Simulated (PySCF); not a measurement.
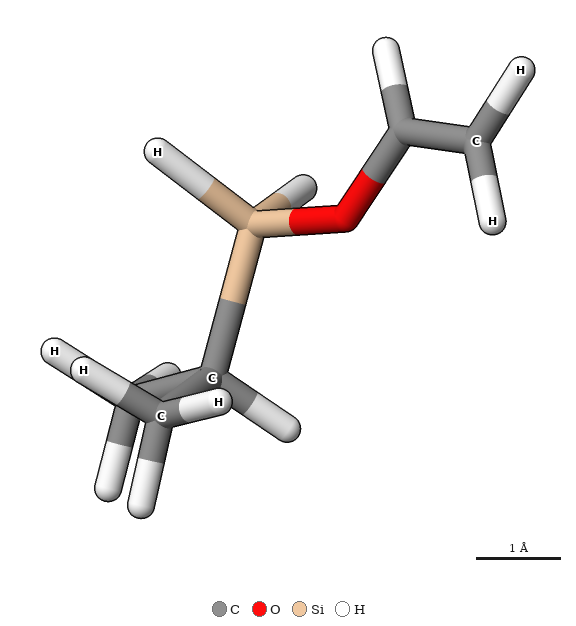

*The structure as given in the input (stick view, seen at a tilt).*

Bond lengths as drawn: C–C 1.32 to 1.53 Å, C–H 1.07 to 1.10 Å, C–O 1.35 Å, C–Si 1.90 Å, H–Si 1.47 Å and O–Si 1.63 Å.

## NMR shielding calculation, with input and output: C5H12OSi

C5H12OSi, computed with GIAO PBE0/pcSseg-1 NMR shielding, non-relativistic, gas phase (PySCF 2.14.0).

The geometry comes from this level: GFN2-xTB. Figures and captions count atoms from 1; the log counts them from 0 in places.

## Input file
```
{"job": {"kind": "nmr", "xc": "PBE0", "basis": "pcSseg-1"}, "charge": 0, "multiplicity": 1}
C      3.677973    -0.655638     0.456654
C      2.766007     0.216091     0.063687
O      1.450619    -0.071814     0.052138
Si     0.174795     0.834901    -0.396774
C     -1.306591    -0.311300    -0.089304
C     -2.593983     0.361671    -0.551244
C     -1.423433    -0.720025     1.378128
H      4.720713    -0.402035     0.457757
H      3.400276    -1.641290     0.784546
H      3.029587     1.212952    -0.269446
H      0.104971     2.057001     0.413865
H      0.291305     1.219049    -1.808674
H     -1.178434    -1.225612    -0.678841
H     -3.450035    -0.295901    -0.403890
H     -2.539279     0.621094    -1.605718
H     -2.769091     1.275819     0.011973
H     -0.513643    -1.212218     1.713084
H     -1.593771     0.153197     2.005133
H     -2.257788    -1.406690     1.520120
```

The first line tells a small driver script what to run in PySCF; the rest is the geometry in Å.

Machine: 1 CPU thread, shared host.

Launch command:
```bash
OMP_NUM_THREADS=1 python <driver script> task.json out
```

## Log
```
coarse grid: 15584 points
cycle   1  E = -561.8312607148  dE =  6.951e-01  |g| = 7.055e-01  |ddm| = 3.724e+00
cycle   2  E = -561.7394433681  dE =  9.182e-02  |g| = 9.921e-01  |ddm| = 1.406e+00
cycle   3  E = -561.9317739243  dE = -1.923e-01  |g| = 1.136e-01  |ddm| = 9.310e-01
cycle   4  E = -561.9338906791  dE = -2.117e-03  |g| = 4.515e-02  |ddm| = 1.074e-01
cycle   5  E = -561.9343304514  dE = -4.398e-04  |g| = 1.552e-02  |ddm| = 4.550e-02
cycle   6  E = -561.9343889638  dE = -5.851e-05  |g| = 3.662e-03  |ddm| = 1.409e-02
cycle   7  E = -561.9343920599  dE = -3.096e-06  |g| = 5.993e-04  |ddm| = 3.110e-03
final grid: 143640 points
cycle   8  E = -561.9867222834  dE = -2.861e-05  |g| = 1.148e-02  |ddm| = 2.320e-02
cycle   9  E = -561.9866957428  dE =  2.654e-05  |g| = 1.633e-02  |ddm| = 1.925e-02
cycle  10  E = -561.9867499439  dE = -5.420e-05  |g| = 1.949e-03  |ddm| = 1.219e-02
cycle  11  E = -561.9867507789  dE = -8.351e-07  |g| = 2.717e-04  |ddm| = 1.774e-03
cycle  12  E = -561.9867507933  dE = -1.434e-08  |g| = 1.171e-04  |ddm| = 2.945e-04
cycle  13  E = -561.9867507965  dE = -3.250e-09  |g| = 3.082e-05  |ddm| = 1.033e-04
cycle  14  E = -561.9867507967  dE = -2.183e-10  |g| = 7.262e-06  |ddm| = 3.266e-05
```

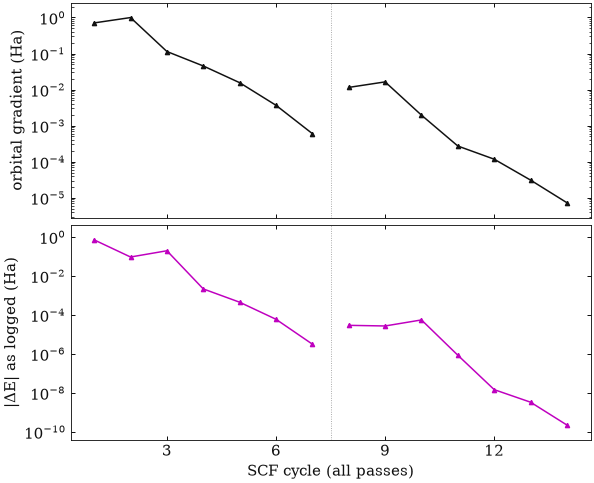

*Convergence of the self-consistent field: orbital gradient and size of the energy change against the SCF cycle. The dotted line marks the change from a coarse to the final integration grid.*

The first 7 cycles use a coarse grid, the final grid takes over at cycle 8, and the field converges after 14 cycles in all.

```
converged SCF energy = -561.9867507967

GIAO shielding tensors (ppm)
atom      isotropic    diamagn.    paramagn.     s11        s22        s33       span
  0 C       86.326     254.662    -168.336    -19.113    117.081    161.010    180.122
  1 C       34.065     249.770    -215.704    -75.151     69.367    107.981    183.132
  2 O      229.820     404.332    -174.512    136.128    250.628    302.704    166.577
  3 Si     362.303     883.077    -520.774    314.148    345.306    427.455    113.307
  4 C      169.134     252.115     -82.981    164.162    166.438    176.801     12.640
  5 C      170.245     247.635     -77.389    156.679    163.901    190.156     33.476
  6 C      166.671     248.859     -82.189    156.197    157.484    186.331     30.134
  7 H       27.212      27.183       0.029     25.052     26.219     30.363      5.311
  8 H       26.848      32.193      -5.344     24.033     25.179     31.333      7.300
  9 H       25.158      28.788      -3.630     21.865     24.890     28.718      6.854
 10 H       27.098      31.832      -4.734     23.963     26.143     31.188      7.224
 11 H       26.831      31.574      -4.742     23.268     25.889     31.337      8.069
 12 H       30.447      34.356      -3.908     26.715     28.532     36.095      9.379
 13 H       30.535      29.290       1.245     26.333     27.992     37.279     10.945
 14 H       30.639      30.096       0.542     25.623     28.462     37.832     12.209
 15 H       31.123      30.375       0.748     27.203     29.188     36.978      9.774
 16 H       29.942      32.488      -2.545     24.422     29.127     36.278     11.856
 17 H       30.946      31.795      -0.849     27.540     28.646     36.653      9.113
 18 H       30.455      30.720      -0.264     26.163     27.954     37.250     11.087
```

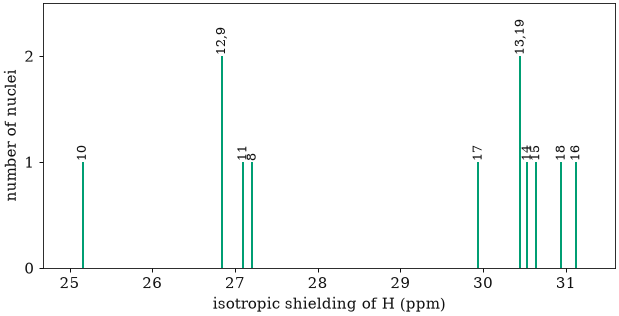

*Isotropic shieldings of the hydrogen nuclei in this fixed geometry, labelled by atom number; shielding grows to the right, so chemical shift grows to the left.*

The least shielded is H10 (25.2 ppm), the most shielded H16 (31.1 ppm).

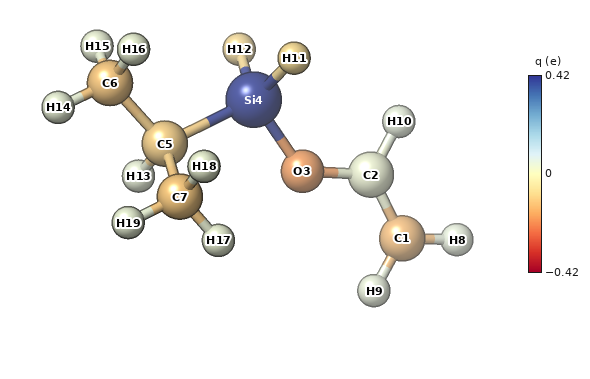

*Hirshfeld charges, as the colour of each atom (ball-and-stick view, seen at a tilt; atoms are numbered from 1 in the order of the input).*

By element: C −0.14 to +0.03, O −0.19, Si +0.40 and H −0.09 to +0.05 e.

## Results in brief

```json
{"quantity": "outcome", "value": "converged"}
{"quantity": "total energy", "value": "−561.986751 hartree"}
{"quantity": "HOMO", "value": "−6.84 eV"}
{"quantity": "LUMO", "value": "0.62 eV"}
{"quantity": "dipole moment", "value": "0.79 D"}
{"quantity": "isotropic shielding, C", "value": "34.1 to 170.2 ppm"}
{"quantity": "isotropic shielding, O", "value": "229.8 ppm"}
{"quantity": "isotropic shielding, Si", "value": "362.3 ppm"}
{"quantity": "isotropic shielding, H", "value": "25.2 to 31.1 ppm"}
{"quantity": "wall time", "value": "28 s"}
{"quantity": "peak memory", "value": "0.88 GiB"}
```

Hardware used: one thread of Arm Neoverse V1. The machine was shared with other jobs.
